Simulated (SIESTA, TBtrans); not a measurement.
## Transport through 21 atomic layers of GaSb(001), Sb-terminated, between Mo(100) leads (relaxed at zero bias, lead layers held)

Aim: how much does the transmission of 21 atomic layers of GaSb(001), Sb-terminated, between Mo(100) leads (relaxed at zero bias, lead layers held) hang on the level of theory, and what does each level cost? The current runs along the third cell vector; the first and last atoms are layers of the leads.

Method: PBE, numerical atomic orbitals (DZP), PseudoDojo norm-conserving files converted to PSML; other levels are named step by step, in the first sound run; inputs show where later runs differ, in SIESTA 5.4.2 and TBtrans 5.4.2.

### 1. Starting point

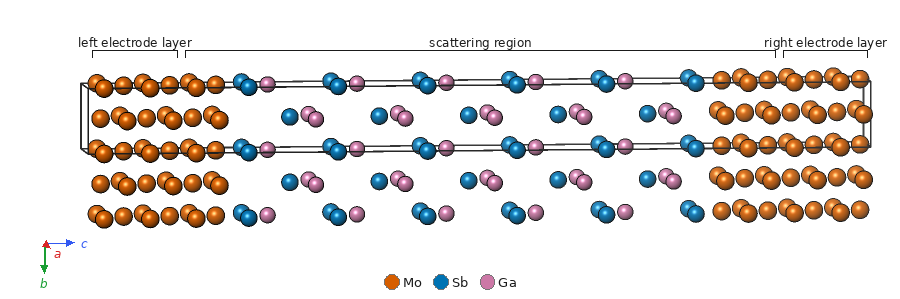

The starting structure, seen from the side, with the c axis across the page (molybdenum orange, antimony blue, gallium pink). 1×2×1 cells are drawn. Some periodic images of atoms are drawn too.

The cell holds 47 atoms: 26 Mo, 11 Sb and 10 Ga. Its edges and angles: a = 4.469 Å, b = 4.469 Å, c = 53.644 Å, α = 90.0°, β = 90.0°, γ = 90.0°. Regions: left electrode layer, 8 atoms (8 Mo); scattering region, 31 atoms (10 Mo, 11 Sb and 10 Ga); right electrode layer, 8 atoms (8 Mo). The structure's axis is c.

### 2. Relaxation with the leads held

The cell was put together by a script, and a conductance hangs on how the channel binds, so the channel relaxes first, in a cell of fixed length. The input lists the atoms that are held; the electrode layers are among them, since they must match the electrode run.

Input file RELAX.fdf:

```
SystemLabel RELAX
NumberOfAtoms 47
NumberOfSpecies 3
%block ChemicalSpeciesLabel
  1 42 Mo
  2 51 Sb
  3 31 Ga
%endblock ChemicalSpeciesLabel
LatticeConstant 1.0 Ang
%block LatticeVectors
  4.468915 0.000000 0.000000
  0.000000 4.468915 0.000000
  0.000000 0.000000 53.643510
%endblock LatticeVectors
AtomicCoordinatesFormat Ang
%block AtomicCoordinatesAndAtomicSpecies
  0.000000 0.000000 0.790000 1
  2.234457 2.234457 0.790000 1
  2.234457 0.000000 2.370000 1
  0.000000 2.234457 2.370000 1
  0.000000 0.000000 3.950000 1
  2.234457 2.234457 3.950000 1
  2.234457 0.000000 5.530000 1
  0.000000 2.234457 5.530000 1
  0.000000 0.000000 7.110000 1
  2.234457 2.234457 7.110000 1
  2.234457 0.000000 8.690000 1
  0.000000 2.234457 8.690000 1
  0.000000 0.000000 10.706755 2
  2.234457 0.000000 12.239255 3
  2.234457 2.234457 13.771755 2
  0.000000 2.234457 15.304255 3
  0.000000 0.000000 16.836755 2
  2.234457 0.000000 18.369255 3
  2.234457 2.234457 19.901755 2
  0.000000 2.234457 21.434255 3
  0.000000 0.000000 22.966755 2
  2.234457 0.000000 24.499255 3
  2.234457 2.234457 26.031755 2
  0.000000 2.234457 27.564255 3
  0.000000 0.000000 29.096755 2
  2.234457 0.000000 30.629255 3
  2.234457 2.234457 32.161755 2
  0.000000 2.234457 33.694255 3
  0.000000 0.000000 35.226755 2
  2.234457 0.000000 36.759255 3
  2.234457 2.234457 38.291755 2
  0.000000 2.234457 39.824255 3
  0.000000 0.000000 41.356755 2
  2.234457 0.000000 43.373510 1
  0.000000 2.234457 43.373510 1
  0.000000 0.000000 44.953510 1
  2.234457 2.234457 44.953510 1
  2.234457 0.000000 46.533510 1
  0.000000 2.234457 46.533510 1
  0.000000 0.000000 48.113510 1
  2.234457 2.234457 48.113510 1
  2.234457 0.000000 49.693510 1
  0.000000 2.234457 49.693510 1
  0.000000 0.000000 51.273510 1
  2.234457 2.234457 51.273510 1
  2.234457 0.000000 52.853510 1
  0.000000 2.234457 52.853510 1
%endblock AtomicCoordinatesAndAtomicSpecies
XC.Functional GGA
XC.Authors PBE
PAO.BasisSize DZP
PAO.EnergyShift 0.01 Ry
PAO.SplitNorm 0.15
Mesh.Cutoff 200 Ry
ElectronicTemperature 1200 K
Spin non-polarized
MaxSCFIterations 100
SCF.MustConverge false
SCF.DM.Tolerance 0.001
SCF.H.Tolerance 0.01 eV
SCF.Mixer.Method Pulay
SCF.Mixer.Weight 0.1
SCF.Mixer.History 8
WriteMullikenPop 1
%block kgrid.MonkhorstPack
  3 0 0 0.0
  0 3 0 0.0
  0 0 1 0.0
%endblock kgrid.MonkhorstPack
MD.TypeOfRun Broyden
MD.Steps 14
MD.MaxForceTol 0.1 eV/Ang
MD.MaxDispl 0.15 Ang
Geometry.Must.Converge false
WriteForces true
WriteMDXmol true
%block Geometry.Constraints
  atom [1 -- 8]
  atom [40 -- 47]
%endblock Geometry.Constraints
```

Command:

```console
$ OMP_NUM_THREADS=1 mpirun -n 4 siesta RELAX.fdf > relax.out
```

Output:

```text
[set-up: chosen lines alone; mixer, timer, moment and ruler lines and repeats of a warning are left out throughout]
                           *  WELCOME TO SIESTA  *
reinit: Reading from file RELAX.fdf
reinit: System Label: RELAX
Semicore shell(s) with  8 electrons included in the valence for Mo
Semicore shell(s) with 10 electrons included in the valence for Sb
Semicore shell(s) with 10 electrons included in the valence for Ga
%block PAO.Basis                 # Define Basis set
# WARNING: This information might be incomplete!
Mo                    5                    # Species label, number of l-shells
 n=4   0   1                         # n, l, Nzeta
   2.931
   1.000
 n=5   0   2                         # n, l, Nzeta
   7.780      5.825
   1.000      1.000
 n=4   1   1                         # n, l, Nzeta
   3.346
   1.000
 n=5   1   1                         # n, l, Nzeta
   7.780
   1.000
 n=4   2   2                         # n, l, Nzeta
   5.681      3.889
   1.000      1.000
Sb                    4                    # Species label, number of l-shells
 n=5   0   2                         # n, l, Nzeta
   5.307      3.824
   1.000      1.000
 n=5   1   2                         # n, l, Nzeta
   6.817      4.987
   1.000      1.000
 n=4   2   1                         # n, l, Nzeta
   3.101
   1.000
 n=5   2   1                         # n, l, Nzeta
   6.817
   1.000
Ga                    4                    # Species label, number of l-shells
 n=4   0   2                         # n, l, Nzeta
   5.761      4.135
   1.000      1.000
 n=4   1   2                         # n, l, Nzeta
   7.969      5.866
   1.000      1.000
 n=3   2   1                         # n, l, Nzeta
   3.094
   1.000
 n=4   2   1                         # n, l, Nzeta
   7.969
   1.000
%endblock PAO.Basis
siesta: System type = bulk
initatomlists: Number of atoms, orbitals, and projectors:     47   872   846
redata: Spin configuration                          = none
redata: Mesh Cutoff                                 =   200.0000 Ry
redata: Max. number of SCF Iter                     =      100
Total number of electrons:   659.000000
siesta: k-grid: Number of k-points = 5
  [ 1 -- 8 ]
  [ 40 -- 47 ]
                        Begin Broyden opt. move =      0
Attempting to read DM from file... Failed...
InitMesh: MESH = 40 x 40 x 480 = 768000
InitMesh: Mesh cutoff (required, used) =   200.000   221.284 Ry
[...]
iscf     Eharris(eV)        E_KS(eV)     FreeEng(eV)     dDmax    Ef(eV) dHmax(eV)
   scf:    1   -95839.155352   -97114.382305   -97115.399366  0.963199 -2.416810172.520111
   scf:    2  1466251.993558   413248.234922   413247.712009  3.112516 -7.719566**********
   scf:    3   -84053.555441   -97554.816845   -97555.569013  3.191400 -2.939123 86.938292
   scf:    4   -97713.933976   -97665.232905   -97665.968700  0.136813 -2.870978 33.111871
   scf:    5   -97666.729368   -97671.319860   -97671.957576  0.064947 -2.942510 39.354747
   scf:    6   -97676.175731   -97680.791700   -97681.477461  0.109466 -2.993222 32.550825
   scf:    7   -97690.382094   -97690.597222   -97691.300357  0.064457 -3.015063 18.196370
   scf:    8   -97708.546549   -97700.722802   -97701.448530  0.092522 -3.173104 10.914694
   scf:    9   -97704.383738   -97707.200389   -97708.097172  0.177805 -3.522075 12.207876
   scf:   10   -97707.489568   -97709.532254   -97710.411150  0.047742 -3.573281  3.410658
   scf:   11   -97709.833823   -97709.885549   -97710.749380  0.021463 -3.534834  2.771904
   scf:   12   -97709.415193   -97710.009917   -97710.914010  0.033162 -3.593366  4.056416
[... 120 or more further cycles, with the geometry moves between them ...]
   scf:    7   -97709.877511   -97709.366628   -97710.229522  0.008222 -3.518612  9.093441
   scf:    8   -97710.696716   -97710.108067   -97710.975216  0.004096 -3.533145  6.788001
   scf:    9   -97711.102001   -97710.667753   -97711.536108  0.003012 -3.552443  4.346180
   scf:   10   -97711.178066   -97710.983486   -97711.852872  0.004056 -3.572076  1.951225
   scf:   11   -97711.065796   -97711.059681   -97711.930346  0.003160 -3.586921  0.141704
   scf:   12   -97711.060337   -97711.060229   -97711.930792  0.000501 -3.587318  0.065358
   scf:   13   -97711.060928   -97711.060627   -97711.930999  0.000568 -3.586540  0.065012
   scf:   14   -97711.060659   -97711.060709   -97711.931075  0.000631 -3.585886  0.081296
   scf:   15   -97711.060950   -97711.060883   -97711.931166  0.000369 -3.585723  0.035160
   scf:   16   -97711.060786   -97711.060876   -97711.931200  0.000141 -3.585675  0.021892
   scf:   17   -97711.060966   -97711.060936   -97711.931223  0.000126 -3.585696  0.013243
   scf:   18   -97711.060915   -97711.060928   -97711.931230  0.000097 -3.585634  0.008687
SCF Convergence by DM+H criterion
max |DM_out - DM_in|         :     0.0000972037
max |H_out - H_in|      (eV) :     0.0086867679
SCF cycle converged after 18 iterations
[...]
siesta: E_KS(eV) =           -97711.0609
[...]
Max    0.089116    constrained
[...]
outcoor: Relaxed atomic coordinates (Ang):
[...]
siesta: Final energy (eV):
siesta:  Band Struct. =  -16552.640474
siesta:       Kinetic =   48623.195984
siesta:       Hartree =  261068.952726
siesta:         Edftu =       0.000000
siesta:       Eso     =       0.000000
siesta:    Ext. field =       0.000000
siesta:         Exch. =  -18530.273479
siesta:         Corr. =   -1245.800811
siesta:     Bulk bias =       0.000000
siesta:   Exch.-corr. =  -19776.074291
siesta:  Ion-electron = -571947.663957
siesta:       Ion-ion =  184320.528610
siesta:       Ekinion =       0.000000
siesta: D3 dispersion =       0.000000
siesta:         Total =  -97711.060928
siesta:         Fermi =      -3.585634
[...]
WARNING: BASIS_ENTHALPY and BASIS_HARRIS_ENTHALPY files are deprecated. They will be removed in future releases.
[...]
Job completed
Job completed
```

Run time: 28 min. Hardware: 4 MPI ranks of Intel Xeon Platinum 8259CL at 2.50GHz (Skylake/Cascade Lake), shared host; peak memory 1.5 GiB.

Step by step:

| step | energy less that of the first step (eV) |
| --- | --- |
| 1 | 0.0000 |
| 2 | -0.1717 |
| 3 | -0.5832 |
| 4 | -0.6221 |
| 5 | -0.6673 |
| 6 | -0.6733 |
| 7 | -0.7267 |
| 8 | -0.7335 |

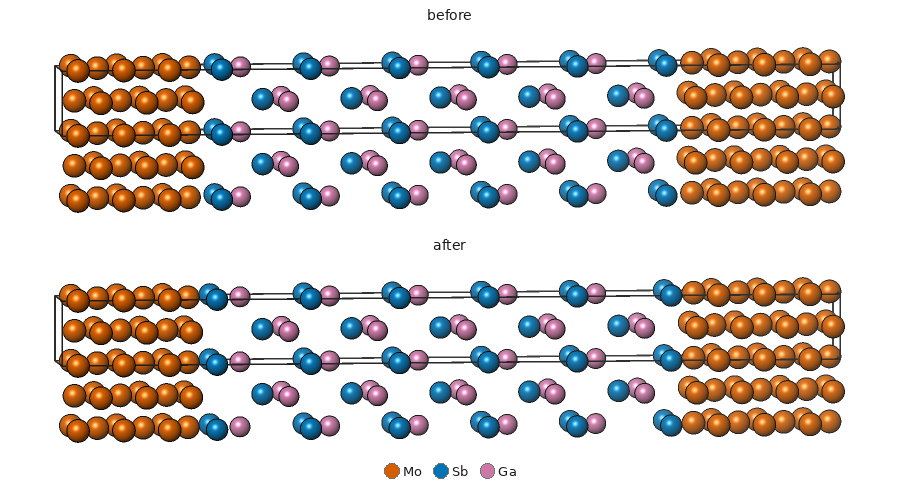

The structure before and after the relaxation, drawn at the same scale.

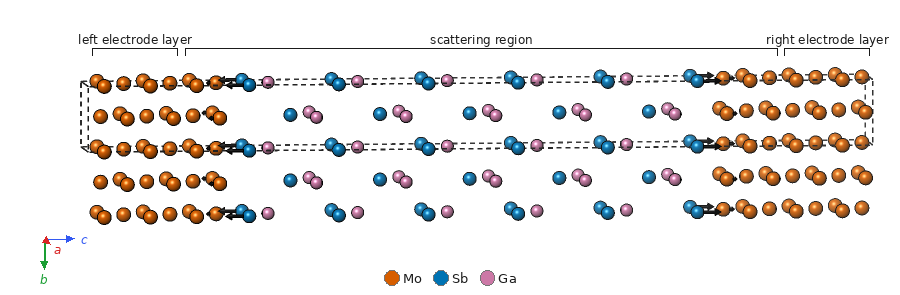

Displacements in the relaxation, exaggerated; the longest in the cell stands for 0.34 Å. 1×2×1 cells are drawn. Some periodic images of atoms are drawn too.

The atoms that moved most (Å):

| atom | dx | dy | dz | length |
| --- | --- | --- | --- | --- |
| Sb33 | 0.000 | 0.000 | 0.336 | 0.336 |
| Sb13 | 0.000 | 0.000 | -0.333 | 0.333 |
| Mo34 | 0.000 | 0.000 | 0.107 | 0.107 |
| Mo12 | 0.000 | 0.000 | -0.096 | 0.096 |
| Mo35 | 0.000 | 0.000 | 0.088 | 0.088 |
| Mo11 | 0.000 | 0.000 | -0.077 | 0.077 |
| Mo39 | 0.000 | 0.000 | 0.037 | 0.037 |
| Ga32 | 0.000 | 0.000 | 0.035 | 0.035 |

This step gave:

- free energy: -97711.9312 eV
- Fermi energy: -3.586 eV
- orbitals: 872
- largest force component on a free atom: 0.08912 eV/Å
- geometry steps: 9

The path lists 8 of the run's 9 geometries; the energy of the last one is missing from the table. From the first geometry to the last the energy changes by -0.742 eV.

### 3. One principal layer of the lead

This step: PBE, numerical atomic orbitals (DZP), PseudoDojo norm-conserving files converted to PSML; periodic bulk run (SIESTA 5.4.2).

System of this step: principal layer of the lead. The cell holds 8 atoms: 8 Mo. Its edges and angles: a = 4.469 Å, b = 4.469 Å, c = 6.320 Å, α = 90.0°, β = 90.0°, γ = 90.0°. The structure's axis is c.

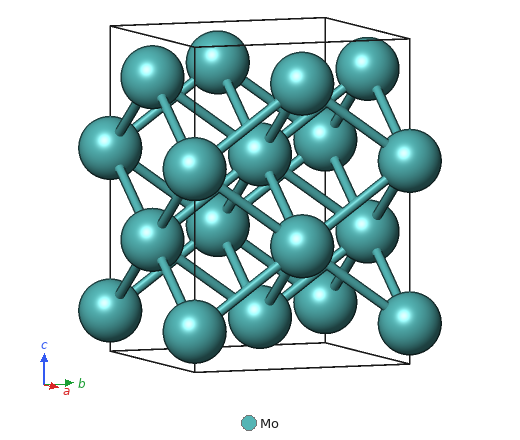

The cell of this step (molybdenum teal). Some periodic images of atoms are drawn too.

First the electrode alone: a periodic run of one principal layer, saved for the self-energies. Its Fermi level is the reference for all that follows.

Input file ELEC.fdf:

```
SystemLabel ELEC
NumberOfAtoms 8
NumberOfSpecies 3
%block ChemicalSpeciesLabel
  1 42 Mo
  2 51 Sb
  3 31 Ga
%endblock ChemicalSpeciesLabel
LatticeConstant 1.0 Ang
%block LatticeVectors
  4.468915 0.000000 0.000000
  0.000000 4.468915 0.000000
  0.000000 0.000000 6.320000
%endblock LatticeVectors
AtomicCoordinatesFormat Ang
%block AtomicCoordinatesAndAtomicSpecies
  0.000000 0.000000 0.790000 1
  2.234457 2.234457 0.790000 1
  2.234457 0.000000 2.370000 1
  0.000000 2.234457 2.370000 1
  0.000000 0.000000 3.950000 1
  2.234457 2.234457 3.950000 1
  2.234457 0.000000 5.530000 1
  0.000000 2.234457 5.530000 1
%endblock AtomicCoordinatesAndAtomicSpecies
XC.Functional GGA
XC.Authors PBE
PAO.BasisSize DZP
PAO.EnergyShift 0.01 Ry
PAO.SplitNorm 0.15
Mesh.Cutoff 300 Ry
ElectronicTemperature 300 K
Spin non-polarized
MaxSCFIterations 200
SCF.MustConverge true
SCF.DM.Tolerance 0.0001
SCF.H.Tolerance 0.001 eV
SCF.Mixer.Method Pulay
SCF.Mixer.Weight 0.05
SCF.Mixer.History 10
WriteMullikenPop 1
%block kgrid.MonkhorstPack
  6 0 0 0.0
  0 6 0 0.0
  0 0 16 0.0
%endblock kgrid.MonkhorstPack
Diag.ParallelOverK true
TS.HS.Save true
TS.DE.Save true
```

Command:

```console
$ OMP_NUM_THREADS=1 mpirun -n 4 siesta ELEC.fdf > periodic.lead.out
```

Output:

```text
[set-up: chosen lines alone; mixer, timer, moment and ruler lines and repeats of a warning are left out throughout]
                           *  WELCOME TO SIESTA  *
reinit: Reading from file ELEC.fdf
reinit: System Label: ELEC
Semicore shell(s) with  8 electrons included in the valence for Mo
Semicore shell(s) with 10 electrons included in the valence for Sb
Semicore shell(s) with 10 electrons included in the valence for Ga
%block PAO.Basis                 # Define Basis set
# WARNING: This information might be incomplete!
Mo                    5                    # Species label, number of l-shells
 n=4   0   1                         # n, l, Nzeta
   2.931
   1.000
 n=5   0   2                         # n, l, Nzeta
   7.780      5.825
   1.000      1.000
 n=4   1   1                         # n, l, Nzeta
   3.346
   1.000
 n=5   1   1                         # n, l, Nzeta
   7.780
   1.000
 n=4   2   2                         # n, l, Nzeta
   5.681      3.889
   1.000      1.000
Sb                    4                    # Species label, number of l-shells
 n=5   0   2                         # n, l, Nzeta
   5.307      3.824
   1.000      1.000
 n=5   1   2                         # n, l, Nzeta
   6.817      4.987
   1.000      1.000
 n=4   2   1                         # n, l, Nzeta
   3.101
   1.000
 n=5   2   1                         # n, l, Nzeta
   6.817
   1.000
Ga                    4                    # Species label, number of l-shells
 n=4   0   2                         # n, l, Nzeta
   5.761      4.135
   1.000      1.000
 n=4   1   2                         # n, l, Nzeta
   7.969      5.866
   1.000      1.000
 n=3   2   1                         # n, l, Nzeta
   3.094
   1.000
 n=4   2   1                         # n, l, Nzeta
   7.969
   1.000
%endblock PAO.Basis
siesta: System type = bulk
initatomlists: Number of atoms, orbitals, and projectors:      8   152   144
redata: Spin configuration                          = none
redata: Mesh Cutoff                                 =   300.0000 Ry
redata: Max. number of SCF Iter                     =      200
Total number of electrons:   112.000000
siesta: k-grid: Number of k-points = 312
Attempting to read DM from file... Failed...
InitMesh: MESH = 48 x 48 x 72 = 165888
InitMesh: Mesh cutoff (required, used) =   300.000   318.846 Ry
[...]
iscf     Eharris(eV)        E_KS(eV)     FreeEng(eV)     dDmax    Ef(eV) dHmax(eV)
   scf:    1   -15228.026393   -15282.080020   -15282.086069  0.473146 -1.941998  6.671241
   scf:    2   -15285.446603   -15283.779786   -15283.787186  0.041579 -2.069887  6.099442
   scf:    3   -15297.134640   -15292.533701   -15292.544712  0.371680 -3.377809  0.167185
   scf:    4   -15292.480397   -15292.524088   -15292.534601  0.028680 -3.270029  0.376602
   scf:    5   -15292.563736   -15292.546920   -15292.557837  0.012454 -3.362046  0.092857
   scf:    6   -15292.549168   -15292.548451   -15292.559475  0.004490 -3.390117  0.005574
   scf:    7   -15292.548478   -15292.548469   -15292.559480  0.000588 -3.388212  0.004342
   scf:    8   -15292.548470   -15292.548470   -15292.559481  0.000040 -3.388454  0.003501
   scf:    9   -15292.548470   -15292.548470   -15292.559482  0.000014 -3.388521  0.003238
mix: Pulay -- inversion failed, > SVD [rank/size] 3 / 8
   scf:   10   -15292.548465   -15292.548468   -15292.559484  0.000174 -3.389556  0.000513
   scf:   11   -15292.548468   -15292.548468   -15292.559484  0.000011 -3.389479  0.000284
SCF Convergence by DM+H criterion
max |DM_out - DM_in|         :     0.0000109131
max |H_out - H_in|      (eV) :     0.0002835750
SCF cycle converged after 11 iterations
[...]
siesta: E_KS(eV) =           -15292.5485
[...]
Max    0.000007    constrained
[...]
siesta: Final energy (eV):
siesta:  Band Struct. =   -3197.837392
siesta:       Kinetic =    4821.119724
siesta:       Hartree =    1931.747084
siesta:         Edftu =       0.000000
siesta:       Eso     =       0.000000
siesta:    Ext. field =       0.000000
siesta:         Exch. =   -2067.482585
siesta:         Corr. =    -172.708916
siesta:     Bulk bias =       0.000000
siesta:   Exch.-corr. =   -2240.191501
siesta:  Ion-electron =   -9558.795285
siesta:       Ion-ion =  -10246.428490
siesta:       Ekinion =       0.000000
siesta: D3 dispersion =       0.000000
siesta:         Total =  -15292.548468
siesta:         Fermi =      -3.389479
[...]
WARNING: BASIS_ENTHALPY and BASIS_HARRIS_ENTHALPY files are deprecated. They will be removed in future releases.
[...]
Mulliken Atomic Populations:
Atom #   charge [q] valence [e]  Species
     1     0.000001   13.999999  Mo
     2    -0.000001   14.000001  Mo
     3     0.000000   14.000000  Mo
     4     0.000000   14.000000  Mo
     5     0.000001   13.999999  Mo
     6    -0.000001   14.000001  Mo
     7     0.000000   14.000000  Mo
     8     0.000000   14.000000  Mo
--------------------
 Total     0.000000
[...]
Job completed
Job completed
```

It took 66 s on 4 MPI ranks; peak memory 0.96 GiB.

This step gave:

```yaml
free_energy: -15292.5595 eV
fermi_energy: -3.389 eV
orbitals: 152
largest_coupling_past_the_next_principal_layer: 4.31e-7 eV
```

SIESTA lists orbital radii in bohr. The longest on the lead's atoms, 7.78 bohr, is 4.12 Å, so two such orbitals overlap up to 8.23 Å; the nearest atoms of layers two apart are 8.21 Å apart. The projectors of the pseudopotentials let the Hamiltonian reach a little farther than the overlap.

The open system couples each principal layer to its neighbours alone. The stored Hamiltonian's elements past the next layer are 4.3e-7 eV at most, small enough to leave out.

(Part 1 of 3 ends here.)

[Logs are printed without paths, hosts, clocks, repeated set-up lines and the standing remarks that a program may print on its own settings, such as how far it seeks lower states.]

[Hosts, paths, dates, database ids (printed as entryN), source tags and the programs' standing remarks are cut or masked in the printed files.]

[The hand estimate by Mott's formula is printed only where it lies within 25 % of the full integral.]
